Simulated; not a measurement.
# SnMo: from a guess to a relaxed structure

Aim: relax a trial structure of SnMo and see where it ends.

Program: an electronic-structure code. Level of theory: DFT PBE, scalar-relativistic, plane waves, PAW. These are calculated values, not measurements.

**1. The starting structure**

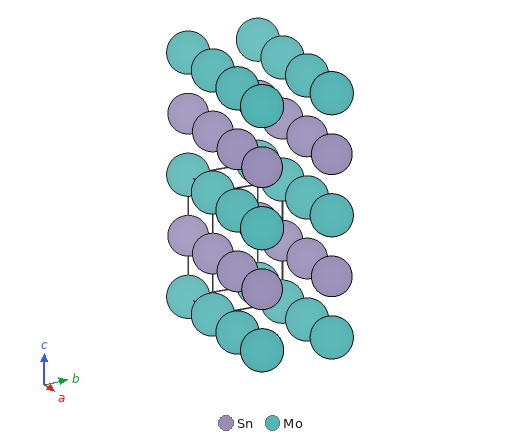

Start, viewed slightly off an axis; tin purple, molybdenum teal. 3×1×2 cells are drawn. Atoms on the faces are drawn again on the opposite ones.

As a file:

```xyz
2
Lattice="3.5960 0.0000 0.0000 -1.7980 3.1142 0.0000 0.0000 0.0000 4.5693" Properties=species:S:1:pos:R:3 pbc="T T T"
Sn    0.0000    0.0000    2.2846
Mo    0.0000    0.0000    0.0000
```

A structure generator made this guess: random cell by space group and Wyckoff sites (P6/mmm, No. 191). Its size is a rough estimate.

**2. The guess as it stands, on a coarse mesh**

input.yaml

```yaml
crystal:
  lattice:
    - [3.59596386, 0.0, 0.0]
    - [-1.79798193, 3.11419605, 0.0]
    - [0.0, 0.0, 4.56927361]
  atoms:
    - { symbol: Sn, position: [0.0, 0.0, 0.5] }
    - { symbol: Mo, position: [0.0, 0.0, 0.0] }
basis:
  ecutwfc: 420
kpoints:
  mp_grid: { grid: [6, 6, 4] }
hamiltonian:
  xc: pbe
scf:
  occupations: { method: gaussian, width: 0.1 }
  lower_state_search: "off"
output:
  forces: true
  stress: true
  eigenvalues: true
```

Launch:

```console
dft run input.yaml --threads 1 --pin off --max-ram 2560MiB --backend cpu --events-out ev --progress --plain --runs-dir out
```

What it wrote (excerpt; [...] marks lines left out):

```text
[...]
SCF converged after 7 iterations
Free energy (F): -10974.553864 eV
[...]
E sigma→0 (E₀):  -10974.535841 eV
Entropy (-TS):   -0.036047 eV (-18.023 meV/atom)
Fermi energy:    10.724225 eV
[...]
--- Forces (eV/Å), atoms counted from 1 ---
  atom   1  Sn    -0.00000000    -0.00000000     0.00000000
  atom   2  Mo    -0.00000000     0.00000000     0.00000000
[...]
--- Stress (GPa, compression-positive) ---
      -14.649218      -0.000000      -0.000000
       -0.000000     -14.649218       0.000000
       -0.000000       0.000000      92.250107
  P = ⅓ Tr σ = 20.9839 GPa (209.839 kbar)
--- Band table (eV; the first three rows and the last of 21) ---
  k-point 0: bands = ["-49.5916", "-23.8647", "-23.6780", "-23.6780", "-10.3504", "-9.9992", "-9.9992", "-9.9025", "-9.9025", "1.7414", "8.7305", "10.9020", "10.9020", "10.9935", "11.4596", "11.4596", "15.8804", "16.2049"]
[...]
```

Wall time 1.4 s (1 thread of Arm Neoverse V1, shared host); peak memory 0.3 GiB.

The probe gives pressure 21.0 GPa, largest force 0.00 eV/Å, gap on this mesh none (metal). A guess like this is first relaxed loosely on the coarse mesh.

**3. A loose first relaxation**

input.yaml: that of step 2 with these lines changed.

```diff
@@ -21 +21,6 @@
   eigenvalues: true
+relax:
+  adjacent_minimum: "off"
+  f_tol: 0.04
+  max_steps: 70
+  cell: { stress_tol: 0.4 }
```

Launch:

```console
dft run input.yaml --threads 1 --pin off --max-ram 2560MiB --backend cpu --events-out ev --progress --plain --runs-dir out
```

What it wrote:

```text
Warning: RAYON_NUM_THREADS=1 ignored (pool sized by the plan → 1); use --threads N
Engine: dft, aarch64-unknown-linux-gnu
Pseudopotentials: kind: paw
Pseudopotential: Sn, paw, valence charge 14, recommended cutoff 420 eV (normal), Sn.paw
Pseudopotential: Mo, paw, valence charge 14, recommended cutoff 420 eV (normal), Mo.paw
Functional definition: PBE
  parameter kappa = 0.804
  parameter beta = 0.06672455060314922
  exchange = pbe_x(kappa = kappa, mu = beta*pi^2/3)
  correlation = pbe_c(beta = beta)
Crystal: 2 atoms, lattice volume = 51.169 Å³
Basis set: ecut = 420 eV, 999 PW (Γ), exchange–correlation on 50×50×64 points (8 copies of the dense FFT grid, shifted against one another)
Bands: 18, of which v1, the nominal top of the filled ones, is band 14 counted from 1 (13 counted from 0)
Symmetry: 24 space group operations
Space group: P6/mmm (ITA 191), of the structure as read, at distance tolerance 3.7e-5 Å
k-points: 21 of 144
Non-local potential: Sn, projectors of the file, l = 0: 2, l = 1: 2, l = 2: 2, l = 3: 2
Non-local potential: Mo, projectors of the file, l = 0: 3, l = 1: 2, l = 2: 2, l = 3: 1
PAW form: soft (Blöchl's): semilocal exchange-correlation on the pseudo side does not see the compensation charge
PAW one-centre angular grid: Sn, 590 points (default); XC on 64 Gauss nodes
PAW one-centre angular grid: Mo, 590 points (default); XC on 64 Gauss nodes
Initial density: superposition of atomic densities (neutral atoms: chi_scale 0, normalization atom), corrected by the library's trained network
Initial wavefunctions: pseudopotential atomic-orbital guess
Functional: x = pbe(κ = 0.804, μ = 0.2195149727645171), c = pbe(β = 0.06672455060314922)
SCF iter   1: F=—  HF=-10974.593323 eV  |F-HF|=—  |Δ(HF+E_count)|=         —  Δρ=1.63e-2  dr2=1.74e-1  ethr=1.77e-3  ⟨swp⟩=6.0  Hψ=1919  notcnv=0
preconditioner: auto → Kerker (q_TF=auto, 2.467 Å⁻¹)  [metal: Δε(μ)=0.040 eV  Ē_g=14.205 eV  σ=0.100 eV  W_gap=0.21  n_scr=20 (ndim 8)  ℏωp=23.2 eV  f_vac=0.000  D(μ)=5.30/eV (n_scr^D=72)]
SCF iter   2: F=—  HF=-10974.557566 eV  |F-HF|=—  |Δ(HF+E_count)|=   3.58e-2  Δρ=6.32e-3  dr2=2.23e-2  ethr=6.22e-4  ⟨swp⟩=1.4  Hψ=563  notcnv=0
SCF iter   3: F=—  HF=-10974.554063 eV  |F-HF|=—  |Δ(HF+E_count)|=   3.50e-3  Δρ=2.09e-3  dr2=1.75e-3  ethr=7.95e-5  ⟨swp⟩=1.8  Hψ=420  notcnv=0
SCF iter   4: F=—  HF=-10974.553890 eV  |F-HF|=—  |Δ(HF+E_count)|=   1.73e-4  Δρ=7.55e-4  dr2=4.05e-4  ethr=6.24e-6  ⟨swp⟩=2.0  Hψ=437  notcnv=0
SCF iter   5: F=—  HF=-10974.553835 eV  |F-HF|=—  |Δ(HF+E_count)|=   5.47e-5  Δρ=1.12e-4  dr2=1.15e-5  ethr=1.45e-6  ⟨swp⟩=1.2  Hψ=381  notcnv=0
SCF iter   6: F=—  HF=-10974.553865 eV  |F-HF|=—  |Δ(HF+E_count)|=   2.91e-5  Δρ=6.27e-5  dr2=2.42e-6  ethr=4.09e-8  ⟨swp⟩=2.1  Hψ=506  notcnv=0
SCF iter   7: F=-10974.553864 eV  HF=-10974.553864 eV  |F-HF|=2.22e-8  |Δ(HF+E_count)|=   2.65e-7  Δρ=1.25e-5  dr2=6.70e-8  ethr=3.57e-10  ⟨swp⟩=4.6  Hψ=1572  notcnv=0
SCF 1 converged in 7 iterations: F = -10974.553864 eV  dr2 = 6.70e-8
relax step   1: F+E_penalty+E_count = -10974.55386431 eV  Δ(F+E_penalty+E_count) = +0.000e0 eV  max|allowed force component| = 1.862e-32 eV/Å  Δτ_max = 0.0000 Å  P = +20.984 GPa  Ω = 51.169 Å³  (7 SCF iters, dr2 threshold 1.00e-7 eV, accepted)
Crystal: 2 atoms, lattice volume = 52.576 Å³
Basis set: ecut = 420 eV, 995 PW (Γ), exchange–correlation on 50×50×64 points (8 copies of the dense FFT grid, shifted against one another)
Initial density: handed on by an earlier stage of this run
Initial wavefunctions: those handed on with the density
iter 1 solved again at ethr=2.56e-4 eV; its pass at ethr=3.10e-3 eV (dr2=7.17e-2 eV) is discarded
SCF iter   1: F=—  HF=-10975.808774 eV  |F-HF|=—  |Δ(HF+E_count)|=         —  Δρ=1.19e-2  dr2=7.32e-2  ethr=2.56e-4  ⟨swp⟩=1.0  Hψ=2371  notcnv=0
preconditioner: auto → Kerker (q_TF=auto, 2.456 Å⁻¹)  [metal: Δε(μ)=0.043 eV  Ē_g=13.839 eV  σ=0.100 eV  W_gap=0.24  n_scr=20 (ndim 8)  ℏωp=22.9 eV  f_vac=0.000  D(μ)=4.87/eV (n_scr^D=60)]
SCF iter   2: F=—  HF=-10975.792955 eV  |F-HF|=—  |Δ(HF+E_count)|=   1.58e-2  Δρ=4.49e-3  dr2=1.14e-2  ethr=2.56e-4  ⟨swp⟩=2.0  Hψ=432  notcnv=0
SCF iter   3: F=—  HF=-10975.790166 eV  |F-HF|=—  |Δ(HF+E_count)|=   2.79e-3  Δρ=1.15e-3  dr2=1.02e-3  ethr=4.06e-5  ⟨swp⟩=1.4  Hψ=400  notcnv=0
SCF iter   4: F=—  HF=-10975.789986 eV  |F-HF|=—  |Δ(HF+E_count)|=   1.80e-4  Δρ=4.03e-4  dr2=1.20e-4  ethr=3.64e-6  ⟨swp⟩=2.0  Hψ=459  notcnv=0
SCF iter   5: F=—  HF=-10975.789976 eV  |F-HF|=—  |Δ(HF+E_count)|=   9.79e-6  Δρ=8.18e-5  dr2=4.20e-6  ethr=4.28e-7  ⟨swp⟩=2.0  Hψ=491  notcnv=0
SCF iter   6: F=—  HF=-10975.789977 eV  |F-HF|=—  |Δ(HF+E_count)|=   1.65e-7  Δρ=1.87e-5  dr2=2.02e-7  ethr=1.50e-8  ⟨swp⟩=2.4  Hψ=551  notcnv=0
SCF iter   7: F=-10975.789977 eV  HF=-10975.789977 eV  |F-HF|=1.77e-9  |Δ(HF+E_count)|=   2.13e-8  Δρ=5.01e-6  dr2=9.63e-9  ethr=7.14e-10  ⟨swp⟩=5.8  Hψ=1568  notcnv=0
SCF 2 converged in 7 iterations: F = -10975.789977 eV  dr2 = 9.63e-9
relax step   2: F+E_penalty+E_count = -10975.78997650 eV  Δ(F+E_penalty+E_count) = -1.236e0 eV  max|allowed force component| = 6.574e-32 eV/Å  Δτ_max = 0.0000 Å  P = +8.222 GPa  Ω = 52.576 Å³  energy of the carried Pulay correction = -1.083e-3 eV  (7 SCF iters, dr2 threshold 2.00e-7 eV, accepted)
Crystal: 2 atoms, lattice volume = 50.514 Å³
Basis set: ecut = 420 eV, 977 PW (Γ), exchange–correlation on 50×50×64 points (8 copies of the dense FFT grid, shifted against one another)
iter 1 solved again at ethr=5.63e-4 eV; its pass at ethr=3.10e-3 eV (dr2=1.58e-1 eV) is discarded
SCF iter   1: F=—  HF=-10976.923415 eV  |F-HF|=—  |Δ(HF+E_count)|=         —  Δρ=1.68e-2  dr2=1.59e-1  ethr=5.63e-4  ⟨swp⟩=1.0  Hψ=2604  notcnv=0
preconditioner: auto → Resta (q_TF=auto, 2.473 Å⁻¹)  ε∞=3.8  [insulator: Δε(μ)=0.149 eV  Ē_g=13.871 eV  σ=0.100 eV  W_gap=0.61  n_scr=20 (ndim 8)  ℏωp=23.4 eV  f_vac=0.000  D(μ)=2.80/eV (n_scr^D=22)  ε∞_Penn≈3.8]
SCF iter   2: F=—  HF=-10976.883563 eV  |F-HF|=—  |Δ(HF+E_count)|=   3.99e-2  Δρ=5.44e-3  dr2=2.10e-2  ethr=5.63e-4  ⟨swp⟩=2.0  Hψ=457  notcnv=0
preconditioner: auto → Kerker (q_TF=auto, 2.473 Å⁻¹)  [metal: Δε(μ)=0.023 eV  Ē_g=13.975 eV  σ=0.100 eV  W_gap=0.13  n_scr=20 (ndim 8)  ℏωp=23.4 eV  f_vac=0.000  D(μ)=3.57/eV (n_scr^D=34)]
SCF iter   3: F=—  HF=-10976.878500 eV  |F-HF|=—  |Δ(HF+E_count)|=   5.06e-3  Δρ=1.53e-3  dr2=9.45e-4  ethr=7.49e-5  ⟨swp⟩=2.0  Hψ=435  notcnv=0
SCF iter   4: F=—  HF=-10976.878383 eV  |F-HF|=—  |Δ(HF+E_count)|=   1.17e-4  Δρ=3.80e-4  dr2=7.74e-5  ethr=3.37e-6  ⟨swp⟩=2.3  Hψ=597  notcnv=0
SCF iter   5: F=—  HF=-10976.878341 eV  |F-HF|=—  |Δ(HF+E_count)|=   4.17e-5  Δρ=1.31e-4  dr2=8.86e-6  ethr=2.76e-7  ⟨swp⟩=2.3  Hψ=637  notcnv=0
SCF iter   6: F=—  HF=-10976.878339 eV  |F-HF|=—  |Δ(HF+E_count)|=   1.85e-6  Δρ=2.49e-5  dr2=4.69e-7  ethr=3.16e-8  ⟨swp⟩=2.5  Hψ=658  notcnv=0
SCF iter   7: F=-10976.878339 eV  HF=-10976.878339 eV  |F-HF|=7.85e-9  |Δ(HF+E_count)|=   5.75e-8  Δρ=9.18e-6  dr2=2.72e-8  ethr=7.14e-10  ⟨swp⟩=5.5  Hψ=1489  notcnv=0
SCF 3 converged in 7 iterations: F = -10976.878339 eV  dr2 = 2.72e-8
relax step   3: F+E_penalty+E_count = -10976.87833894 eV  Δ(F+E_penalty+E_count) = -1.088e0 eV  max|allowed force component| = 1.890e-31 eV/Å  Δτ_max = 0.0000 Å  P = -0.296 GPa  Ω = 50.514 Å³  energy of the carried Pulay correction = -5.856e-4 eV  (7 SCF iters, dr2 threshold 2.00e-7 eV, accepted)
[... from here on, the SCF cycles and remarks between the steps are left out ...]
relax step   4: F+E_penalty+E_count = -10977.60640061 eV  Δ(F+E_penalty+E_count) = -7.281e-1 eV  max|allowed force component| = 1.012e-31 eV/Å  Δτ_max = 0.0000 Å  P = -2.304 GPa  Ω = 46.906 Å³  energy of the carried Pulay correction = +8.644e-4 eV  (7 SCF iters, dr2 threshold 2.00e-7 eV, accepted)
relax step   5: F+E_penalty+E_count = -10978.00257722 eV  Δ(F+E_penalty+E_count) = -3.962e-1 eV  max|allowed force component| = 9.142e-32 eV/Å  Δτ_max = 0.0000 Å  P = -3.994 GPa  Ω = 44.884 Å³  energy of the carried Pulay correction = +1.471e-3 eV  (6 SCF iters, dr2 threshold 2.00e-7 eV, accepted)
relax step   6: F+E_penalty+E_count = -10978.06858114 eV  Δ(F+E_penalty+E_count) = -6.600e-2 eV  max|allowed force component| = 1.315e-31 eV/Å  Δτ_max = 0.0000 Å  P = +5.861 GPa  Ω = 40.463 Å³  energy of the carried Pulay correction = +3.838e-3 eV  (6 SCF iters, dr2 threshold 2.00e-7 eV, accepted)
relax step   7: F+E_penalty+E_count = -10978.09923190 eV  Δ(F+E_penalty+E_count) = -3.065e-2 eV  max|allowed force component| = 1.037e-31 eV/Å  Δτ_max = 0.0000 Å  P = +0.087 GPa  Ω = 42.406 Å³  energy of the carried Pulay correction = +2.659e-3 eV  (6 SCF iters, dr2 threshold 2.00e-7 eV, accepted)
relax step   8: F+E_penalty+E_count = -10978.10018514 eV  Δ(F+E_penalty+E_count) = -9.532e-4 eV  max|allowed force component| = 2.095e-31 eV/Å  Δτ_max = 0.0000 Å  P = +0.076 GPa  Ω = 42.364 Å³  energy of the carried Pulay correction = +2.643e-3 eV  (5 SCF iters, dr2 threshold 2.00e-7 eV, accepted)
relax step   9: F+E_penalty+E_count = -10978.10041455 eV  Δ(F+E_penalty+E_count) = -2.294e-4 eV  max|allowed force component| = 2.229e-31 eV/Å  Δτ_max = 0.0000 Å  P = +0.023 GPa  Ω = 42.354 Å³  energy of the carried Pulay correction = +2.618e-3 eV  (5 SCF iters, dr2 threshold 2.00e-7 eV, accepted)
relax step  10: F+E_penalty+E_count = -10978.10831276 eV  Δ(F+E_penalty+E_count) = -7.898e-3 eV  max|allowed force component| = 1.027e-32 eV/Å  Δτ_max = 0.0000 Å  P = +0.254 GPa  Ω = 42.354 Å³  stress off target by 8.75e-1 GPa  SCF on the basis re-selected at this cell (its energy is not comparable with the rows above)  (5 SCF iters)
relax step  11: F+E_penalty+E_count = -10978.10912014 eV  Δ(F+E_penalty+E_count) = -8.074e-4 eV  max|allowed force component| = 4.930e-32 eV/Å  Δτ_max = 0.0000 Å  P = +0.124 GPa  Ω = 42.366 Å³  energy of the carried Pulay correction = -8.229e-6 eV  (5 SCF iters, dr2 threshold 2.00e-7 eV, accepted)
iter 1 solved again at ethr=9.83e-9 eV; its pass at ethr=3.10e-3 eV (dr2=2.75e-6 eV) is discarded
SCF iter   1: F=—  HF=-10978.109148 eV  |F-HF|=—  |Δ(HF+E_count)|=         —  Δρ=6.28e-5  dr2=1.14e-7  ethr=9.83e-9  ⟨swp⟩=4.1  Hψ=3012  notcnv=0
preconditioner: auto → Kerker (q_TF=auto, 2.546 Å⁻¹)  [metal: Δε(μ)=0.048 eV  Ē_g=14.501 eV  σ=0.100 eV  W_gap=0.25  n_scr=10 (ndim 8)  ℏωp=25.5 eV  f_vac=0.000  D(μ)=4.55/eV (n_scr^D=66)]
SCF iter   2: F=—  HF=-10978.109152 eV  |F-HF|=—  |Δ(HF+E_count)|=   4.32e-6  Δρ=3.22e-5  dr2=4.20e-8  ethr=4.08e-10  ⟨swp⟩=2.1  Hψ=515  notcnv=0
SCF iter   3: F=—  HF=-10978.109154 eV  |F-HF|=—  |Δ(HF+E_count)|=   1.55e-6  Δρ=3.12e-6  dr2=3.65e-9  ethr=1.50e-10  ⟨swp⟩=1.1  Hψ=417  notcnv=0
SCF iter   4: F=-10978.109154 eV  HF=-10978.109154 eV  |F-HF|=1.91e-9  |Δ(HF+E_count)|=  8.26e-10  Δρ=1.33e-6  dr2=3.40e-10  ethr=4.57e-12  ⟨swp⟩=4.9  Hψ=1382  notcnv=0
SCF 12 converged in 4 iterations: F = -10978.109154 eV  dr2 = 3.40e-10
relax step  12: F+E_penalty+E_count = -10978.10915378 eV  Δ(F+E_penalty+E_count) = -3.364e-5 eV  max|allowed force component| = 5.239e-32 eV/Å  Δτ_max = 0.0000 Å  P = +0.122 GPa  Ω = 42.366 Å³  stress off target by 1.55e-1 GPa  SCF on the basis re-selected at this cell (its energy is not comparable with the rows above)  (4 SCF iters)
basis re-selected at this cell: Δ(F+E_penalty+E_count) = -3.364e-5 eV, ΔP = -0.001 GPa vs the last step (what re-selecting the basis moved, of the pressure what is left beyond the Pulay correction that the steps carried, after the strain that the cell walked since its last selection, with what the two solves' SCF thresholds leave and, on support functions, any second-order correction that the steps lacked; it is no measure of the basis error at this ecutwfc). This SCF's stress stands 1.55e-1 GPa from its target on what of the cell is left free (relax.cell.stress_tol is 4.00e-1 GPa) and its largest allowed force component is 5.24e-32 eV/Å (relax.f_tol is 4.00e-2 eV/Å): within both
SCF converged after 4 iterations
Free energy (F): -10978.109154 eV
Harris-Foulkes:  -10978.109154 eV  (|F-HF|=1.91e-9)
Internal energy: -10978.086414 eV  (E = F + TS)
E sigma→0 (E₀):  -10978.097784 eV
Entropy (-TS):   -0.022740 eV (-11.370 meV/atom)
Fermi energy:    14.697003 eV
--- Per-component energies (eV) ---
  E_band       = -168.148003
  E_kinetic    = 626.195572
  E_local      = -1708.143259  (includes V_loc(G=0)·N_el)
  E_nonlocal   = 112.113582
  E_hartree    = 812.149391
  E_xc         = -564.943701
  E_vxc        = -323.544662  (∫ρ·V_xc dr)
  E_paw        = -7337.613179  (= ΣΔE_a)
  E_vpaw       = -499.067575  (= ΣTr[D̂ρ^β])
  E_aug_tail   = 0.000039  (compensation charges beyond the density's cutoff)
  E_ewald      = -2917.844860
  E_smearing   = -0.022740  (= −TS)
  E_closure    = 0.000000  (closes the sum)
  Σ components = -10978.109154   (vs F -10978.109154, Δ=0.00e0)
--- Forces (eV/Å), atoms counted from 1 ---
  atom   1  Sn    -0.00000000     0.00000000     0.00000000
  atom   2  Mo     0.00000000    -0.00000000     0.00000000
  max |Σ_I F_I| component: 9.24e-32 eV/Å
--- Stress (GPa, compression-positive) ---
        0.154908      -0.000000      -0.000000
        0.000000       0.154908       0.000000
       -0.000000       0.000000       0.056907
  P = ⅓ Tr σ = 0.1222 GPa (1.222 kbar)
--- Band table (eV; the first three rows and the last of 21) ---
  k-point 0: bands = ["-46.2367", "-20.4069", "-19.9036", "-19.9036", "-7.0967", "-7.0967", "-7.0730", "-6.6969", "-6.6969", "3.1075", "10.6317", "10.9188", "14.3808", "14.3808", "15.2105", "16.2879", "16.2879", "24.8304"]
  k-point 1: bands = ["-46.2367", "-20.4099", "-19.9036", "-19.9036", "-7.0967", "-7.0967", "-7.0611", "-6.6962", "-6.6962", "3.2734", "9.3809", "11.3599", "14.3802", "14.3802", "16.2365", "16.2365", "16.6374", "23.2604"]
  k-point 2: bands = ["-46.2366", "-20.4129", "-19.9037", "-19.9037", "-7.0966", "-7.0966", "-7.0493", "-6.6955", "-6.6955", "3.4637", "8.6202", "11.4309", "14.3796", "14.3796", "16.1865", "16.1865", "18.6945", "21.0392"]
  k-point 20: bands = ["-46.1433", "-20.3421", "-20.3421", "-20.3092", "-6.9237", "-6.9237", "-6.8610", "-6.8610", "-6.7293", "10.7419", "11.4880", "11.4880", "12.9081", "13.6300", "13.6300", "15.1480", "15.1480", "19.8525"]
--- Relaxed structure (10 steps of the walk, 10 accepted, 2 SCFs on fresh bases) ---
  F+E_penalty+E_count = -10978.10915378 eV   max|allowed force component| = 5.239e-32 eV/Å   (the final SCF, on the basis selected at the relaxed cell)
  cell:  # Å, volume = 42.3662 Å³
    - [2.9630709006927956, 2.650510100244514e-33, -2.889768924728653e-18]
    - [-1.4815354503463978, 2.5660946732143985, 1.4448844623643248e-18]
    - [-3.6719348160869125e-18, -2.5284064894416512e-33, 5.571913072813983]
  atoms:
    - { symbol: Sn, position: [-9.62964972193618e-35, 1.2884076608878353e-36, 0.5] }
    - { symbol: Mo, position: [4.91297214638464e-36, -1.2884076608878057e-36, 0.0] }
```

It took 17 s on 1 thread of Arm Neoverse V1, shared host; peak memory 0.32 GiB.

The steps of the relaxation:

```
step  energy from step 1 (eV/cell)  largest force component (eV/Å)  pressure (GPa)  volume (Å³)
   1                        0.0000                          0.0000           20.98        51.17
   2                       -1.2361                          0.0000            8.22        52.58
   3                       -2.3245                          0.0000           -0.30        50.51
   4                       -3.0525                          0.0000           -2.30        46.91
   5                       -3.4487                          0.0000           -3.99        44.88
   6                       -3.5147                          0.0000            5.86        40.46
   7                       -3.5454                          0.0000            0.09        42.41
   8                       -3.5463                          0.0000            0.08        42.36
   9                       -3.5466                          0.0000            0.02        42.35
  10                       -3.5544                          0.0000            0.25        42.35
  11                       -3.5553                          0.0000            0.12        42.37
  12                       -3.5553                          0.0000            0.12        42.37
```

Step 1 is the start. Steps 10, 12 each repeat the geometry before them on a plane-wave basis chosen anew, so the energy can jump there without any move.

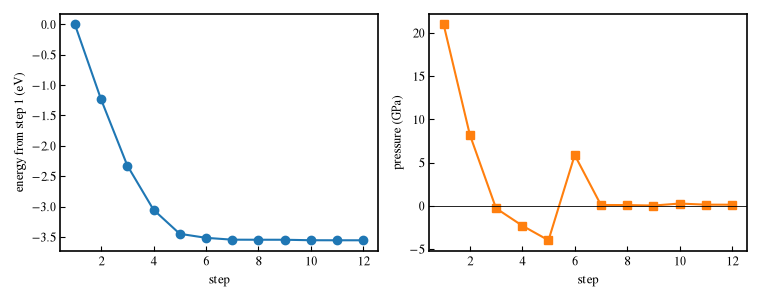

Energy and pressure along the relaxation.

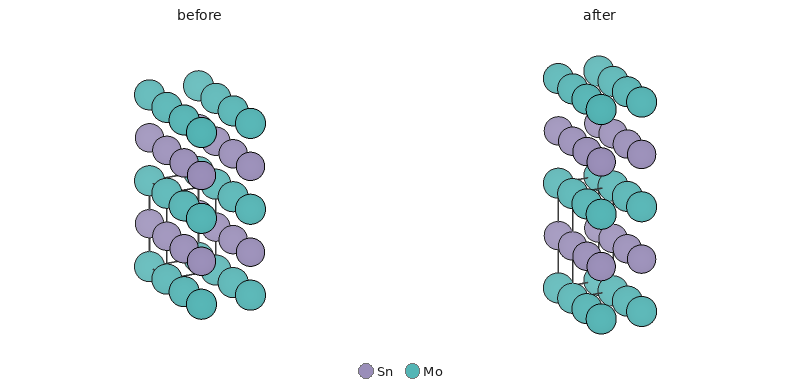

Before and after, at one scale.

|  | before | after | change |
| --- | --- | --- | --- |
| a (Å) | 3.596 | 2.963 | -17.6 % |
| b (Å) | 3.596 | 2.963 | -17.6 % |
| c (Å) | 4.569 | 5.572 | +21.9 % |
| volume (Å³/atom) | 25.58 | 21.18 | -17.2 % |
| shortest distance (Å) | 2.285 | 2.786 | +21.9 % |
| space group (0.01 Å) | P6/mmm | P6/mmm | same |

The run keeps the 24 symmetry operations of the start, so it could not have lowered the symmetry.

**4. Spin check on a coarse mesh**

input.yaml

```yaml
crystal:
  lattice:
    - [2.9630709007, 0.0, 0.0]
    - [-1.4815354503, 2.5660946732, 0.0]
    - [0.0, 0.0, 5.5719130728]
  atoms:
    - { symbol: Sn, position: [0.0, 0.0, 0.5] }
    - { symbol: Mo, position: [0.0, 0.0, 0.0], spin: 1.0 }
basis:
  ecutwfc: 420
kpoints:
  mp_grid: { grid: [6, 6, 4] }
hamiltonian:
  xc: pbe
scf:
  occupations: { method: gaussian, width: 0.1 }
  lower_state_search: "off"
output:
  forces: true
  stress: true
  eigenvalues: true
  populations: true
magnetization:
  spin_polarized: true
```

Launch:

```console
dft run input.yaml --threads 1 --pin off --max-ram 2560MiB --backend cpu --events-out ev --progress --plain --runs-dir out
```

What it wrote (excerpt; [...] marks lines left out):

```text
[...]
SCF converged after 15 iterations
Magnetization: 0.3977 μB (14.1989 up, 13.8011 down)
Absolute magnetization: 0.3977 μB (∫|ρ↑−ρ↓|, with the PAW one-centre terms)
Spin contamination: 0.0014 ħ² per cell (⟨S²⟩ above its minimum at these occupations)
Per-site moments (μB) at R_I (Å): [(0.02810789076421037, 1.1492070712650002), (0.26118529497361764, 1.1492070712650002)]
Free energy (F): -10978.113967 eV
[...]
E sigma→0 (E₀):  -10978.109878 eV
Entropy (-TS):   -0.008178 eV (-4.089 meV/atom)
Fermi energy:    14.705590 eV
[...]
--- Forces (eV/Å), atoms counted from 1 ---
  atom   1  Sn     0.00000000     0.00000000     0.00000000
  atom   2  Mo    -0.00000000    -0.00000000     0.00000000
[...]
--- Stress (GPa, compression-positive) ---
       -0.077702      -0.000000       0.000000
       -0.000000      -0.077702       0.000000
        0.000000       0.000000       0.761588
  P = ⅓ Tr σ = 0.2021 GPa (2.021 kbar)
--- Band table (eV; the first three rows and the last of 42) ---
  k-point 0 ↑: bands = ["-46.3238", "-20.5346", "-19.9869", "-19.9869", "-7.0944", "-7.0944", "-7.0733", "-6.6955", "-6.6955", "3.0814", "10.5862", "10.8823", "14.3096", "14.3096", "15.1355", "16.1117", "16.1117", "24.7558", "25.4296"]
[...]
--- Löwdin populations: 2 sites ---
  site symbol       q [e]    m [muB]
     0     Sn     13.9530     0.0532
     1     Mo     13.9229     0.3394
  spilling = 0.004435 (of n_electrons = 28.000000)
```

Run time: 4.4 s. Hardware: 1 thread of Arm Neoverse V1, shared host; peak memory 0.3 GiB.

Per atom:

```tsv
atom	moment in the atom's sphere (μB)	Löwdin electrons
Sn1	0.03	13.95
Mo2	0.26	13.92
```

The same cell is solved with trial moments on Mo. The largest site moment that stays is 0.26 μB and the cell's total 0.40 μB. The workflow keeps spin only above 0.25 μB on a site, so spin is kept from here on.

(Continued in part 2 of 2.)
